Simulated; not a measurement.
# Scatterers in a linear Pt chain, part 6 of 6

Wanted: T(E), conductance and thermopower of the chain with each of a few defects.

DFT PBE, plane waves, PAW; relaxation of a chain's period (the session's first sound run).

So far, transmission at the energy nearest the Fermi level, one spin: step 5 (transmission between the leads, 15 atoms, defect HH set into the chain) 1.01; step 8 (transmission between the leads, 17 atoms, defect CCCC set into the chain) 1.96; step 11 (the open system, 13 atoms, defect one Pt replaced by Se) 2.69.

## Step 13: A varied input

This step: DFT PBE, plane waves, PAW; transmission of a junction in a chain; changed: scf.occupations.method = "gaussian", scf.occupations.width = 0.005, hamiltonian.pseudopotentials = {"kind": "paw", "source": "dft"}.

System of this step: linear Pt chain, HH set into the chain. The cell holds 15 atoms: 13 Pt and 2 H. Its edges and angles: a = 7.500 Å, b = 7.500 Å, c = 32.063 Å, α = 90.0°, β = 90.0°, γ = 90.0°. Regions: held atoms, 7 atoms (7 Pt); free atoms, 8 atoms (6 Pt and 2 H). Vacuum lies along a and b. The structure's axis is c.

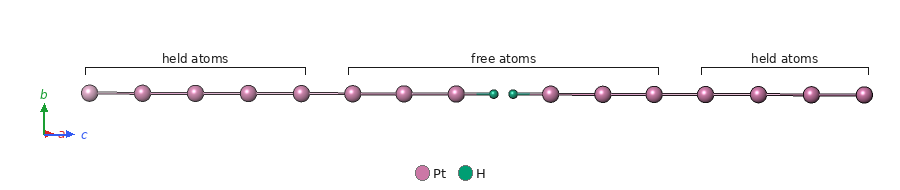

The cell of this step (platinum pink, hydrogen teal). Some periodic images of atoms are drawn too.

The atoms of the transmission run (HH set into the chain) are kept and the input is varied, to see whether the result depends on it. The ELF is not written this time.

File input.yaml:

```yaml
crystal:
  lattice:
    - [7.5, 0.0, 0.0]
    - [0.0, 7.5, 0.0]
    - [0.0, 0.0, 32.0631104026]
  atoms:
    - { symbol: Pt, position: [0.5, 0.5, 0.0] }
    - { symbol: Pt, position: [0.5, 0.5, 0.073340239] }
    - { symbol: Pt, position: [0.5, 0.5, 0.146680478] }
    - { symbol: Pt, position: [0.5, 0.5, 0.220020717] }
    - { symbol: Pt, position: [0.5, 0.5, 0.291264532] }
    - { symbol: Pt, position: [0.5, 0.5, 0.3623137108] }
    - { symbol: Pt, position: [0.5, 0.5, 0.4346300742] }
    - { symbol: Pt, position: [0.5, 0.5, 0.5653649556] }
    - { symbol: Pt, position: [0.5, 0.5, 0.6376853593] }
    - { symbol: Pt, position: [0.5, 0.5, 0.7087360529] }
    - { symbol: Pt, position: [0.5, 0.5, 0.779979283] }
    - { symbol: Pt, position: [0.5, 0.5, 0.853319522] }
    - { symbol: Pt, position: [0.5, 0.5, 0.926659761] }
    - { symbol: H, position: [0.5, 0.5, 0.4866089881] }
    - { symbol: H, position: [0.5, 0.5, 0.5133846045] }
kpoints:
  mp_grid: { grid: [1, 1, 4] }
scf:
  occupations: { method: gaussian, width: 0.005 }
hamiltonian:
  xc: pbe
  pseudopotentials: { kind: paw, source: dft }
output:
  transmission:
    e_range: [-2, 2]
    de: 0.035
    kmesh: [1, 1]
    reduced_basis: true
    leads: [[12, 0]]
  dos: { projected: true, e_range: [-4, 3] }
  write_potential: true
  write_density: true
  volumetric_format: npy
```

Launch:

```console
$ dft run input.yaml --threads 4 --pin off --max-ram 8192MiB --backend cpu --events-out ev --progress --plain --runs-dir out
```

Numbers of over 12 decimals in the logs are rounded to 6 here.

Output:

```text
[...]
Crystal: 15 atoms, lattice volume = 1803.550 Å³
Basis set: ecut = 800 eV, 92695 PW (Γ)
Bands: 142, of which v1, the nominal top of the filled ones, is band 118 counted from 1 (117 counted from 0)
Symmetry: 16 space group operations
[...]
k-points: 3 of 4
[...]
SCF iter   1: F=—  HF=-163177.851745 eV  |F-HF|=—  |Δ(HF+E_count)|=         —  Δρ=3.34e-2  dr2=2.22e1  ethr=3.10e-3  ⟨swp⟩=6.7  Hψ=1659  notcnv=0  defer=14
[...]
SCF iter  36: F=-163173.220917 eV  HF=-163173.220917 eV  |F-HF|=3.69e-8  |Δ(HF+E_count)|=   2.56e-9  Δρ=9.35e-7  dr2=4.22e-8  ethr=4.24e-11  ⟨swp⟩=3.0  Hψ=705  notcnv=0
SCF 1 converged in 36 iterations: F = -163173.220917 eV  dr2 = 4.22e-8
[...]
transmission: 55 of 330 steps passed
transmission: 110 of 330 steps passed
[...]
transmission: 330 of 330 steps passed
[...]
SCF converged after 36 iterations
Free energy (F): -163173.220917 eV
[...]
Internal energy: -163173.218670 eV  (E = F + TS)
E sigma→0 (E₀):  -163173.219793 eV
Entropy (-TS):   -0.002247 eV (-0.150 meV/atom)
Fermi energy:    -2.802108 eV
[...]
--- Band table (eV) ---
  k-point 0: bands = [... 114 lower, -3.3079, -3.2377, -2.9485, -2.8368, -2.7705, -2.7705, -2.6478, -2.5263, ... 20 higher]
  k-point 1: bands = [... 114 lower, -3.3046, -3.1592, -2.9372, -2.7997, -2.7997, -2.7579, -2.6578, -2.5249, ... 20 higher]
  k-point 2: bands = [... 114 lower, -3.3030, -3.1513, -2.9024, -2.8288, -2.8288, -2.6785, -2.5902, -2.5448, ... 20 higher]
--- Transmission ---
  basis      : 949 plane waves across, 55 finite elements along
  points     : 1, standing for a mesh of 1 x 1
[...]
filled         : 2.6 meV under the level at which it is neutral
    channels       : 4.000000e0 a spin
[...]
junction   : crystal 0 to crystal 0, 1.18 to 30.89 Å
    transmission   : 1.002728e0 a spin
[...]
conductance    : 1.3815e14 S/m² at 300 K (1.3816e14 on every other energy)
[...]
resistance     : 5.4237e-3 Ω µm² beyond half of each lead's own
```

Elapsed: 2 min, on 4 threads of AMD EPYC 9R45, shared host; peak memory 6.9 GiB.

This step gave:

```yaml
energy_at_zero_smearing: -163173.2198 eV
transmission_at_the_energy_nearest_the_fermi_level_one_spin: 1.003
step_of_the_lead_s_hamiltonian: 35.2 meV
conductance_of_the_junction: 1.003 G₀
```

Transmission, one spin against energy, zero at the Fermi level:

```csv
energy (eV),"transmission, one spin"
-2.0000,0.914
-1.9300,0.937
-1.7550,0.924
-1.5100,0.962
-1.2650,1.00
-0.9850,1.01
-0.7400,0.997
-0.5300,1.05
-0.4950,1.02
-0.2500,1.01
-0.0050,1.00
0.2400,0.844
0.4850,0.815
0.7650,0.891
1.0100,0.892
1.2550,0.922
1.5000,0.941
1.7450,0.955
```

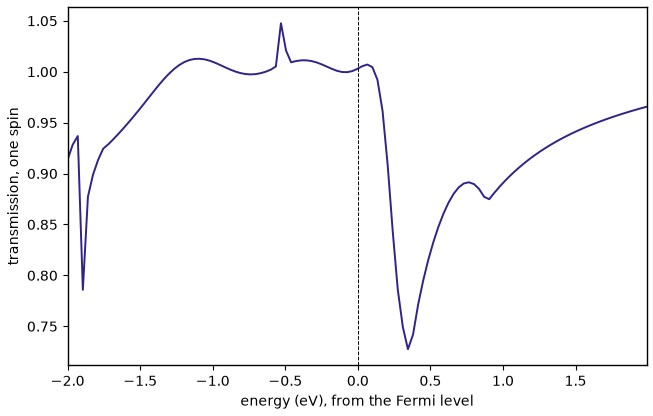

Transmission, one spin against energy.

Table of open channels of the lead, one spin by energy, zero at the Fermi level:

```csv
energy (eV),"open channels of the lead, one spin"
-2.0000,3
-1.7550,4
-1.5100,6
-1.2650,6
-0.9850,6
-0.7400,6
-0.4950,6
-0.2500,4
-0.0050,4
0.2400,4
0.4850,3
0.7650,3
1.0100,1
1.2550,1
1.5000,1
1.7450,1
```

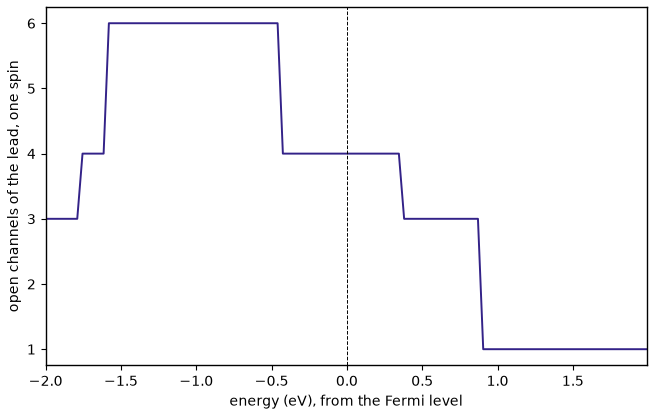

Open channels of the lead, one spin against energy.

It took 2 min against 20 s for the run it varies, and the conductance is 1.00 G₀ against 1.01 G₀.

The two runs compared:

```csv
quantity,this run,the run it varies,difference
"transmission at the energy nearest the Fermi level, one spin",1.0027,1.0117,-0.00893
conductance of the junction (G₀),1.0029,1.0107,-0.00777
```

## Step 14: Results

```yaml
conductance_of_the_perfect_wire: 4.00 G₀
conductance_hh_set_into_the_chain: 1.01 G₀
thermopower_hh_set_into_the_chain: 0.553 μV/K
conductance_cccc_set_into_the_chain: 1.95 G₀
thermopower_cccc_set_into_the_chain: -1.48 μV/K
conductance_one_pt_replaced_by_se: 2.70 G₀
thermopower_one_pt_replaced_by_se: -0.480 μV/K
```

In words: The lowest conductance comes with HH set into the chain (1.01 G₀) and the highest with one Pt replaced by Se (2.70 G₀). With HH set into the chain, 25 % of the conductance of that run's own lead (4.00 G₀) is left. With CCCC set into the chain, 49 % of the conductance of that run's own lead (4.00 G₀) is left. With one Pt replaced by Se, 67 % of the conductance of that run's own lead (4.00 G₀) is left. Transport is coherent and elastic here: the atoms are frozen, so scattering by vibrations plays no part. The free region is short: held atoms still bear up to 0.7 eV/Å after a relaxation. Spin-orbit coupling is left out, which matters for the bands of heavy atoms. In 4 runs the program finds the step of the lead's Hamiltonian too large, so longer leads may change the transmission. A junction with open d shells ran without spin, and none was tried there; atoms at the junction may want a moment. The lead's cell of one atom keeps the chain straight and evenly spaced; a zigzag or dimerised form may lie lower.

[Logs are printed without paths, hosts, clocks, repeated set-up lines and the standing remarks that a program may print on its own settings, such as how far it seeks lower states.]

[Hosts, paths, dates, database ids (printed as entryN), source tags and the programs' standing remarks are cut or masked in the printed files.]
